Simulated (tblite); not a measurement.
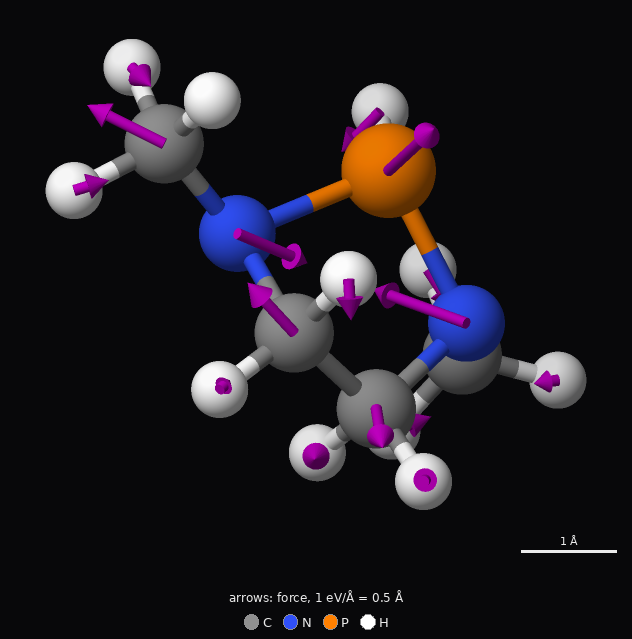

Starting geometry of C$_{4}$H$_{11}$N$_{2}$P with the computed forces as purple arrows. Style: ball-and-stick. Shown from a free direction.

These are results of tblite 0.8.0, GFN2-xTB geometry optimisation, gas phase, not measurements. 

> Is this structure relaxed? If not, where do the atoms go?

It isn't relaxed: the largest force vector, on the P atom, is 3.06 eV/Å. The final displacements have little in common with the starting forces (cosine between the two patterns 0.14). Over 105 geometry steps the energy falls by 40.4 kcal/mol. An H atom moves most after the best rigid fit: 2.22 Å. By element the largest moves are H 2.22 Å, P 1.10 Å, N 0.61 Å, C 0.50 Å. Near-neighbour distances that change, for instance: N–P 1.818 → 1.719 Å, C–N 1.416 → 1.449 Å, C–H 1.121 → 1.089 Å, C–N 1.470 → 1.445 Å. Among the angles between lasting bonds that change: N–P–H 112.8° → 93.5°, C–N–P 94.9° → 112.0°, C–N–P 104.8° → 119.8°. Groups turn about C–N by about 50°, C–N by about 25°, C–C by about 20°.

Timing: the GFN2-xTB geometry optimisation behind this (18 atoms in its input) took 0.69 s of wall time on one thread of Arm Neoverse V1, with a peak memory of 0.18 GiB. The host was shared with other jobs, which can slow a run.
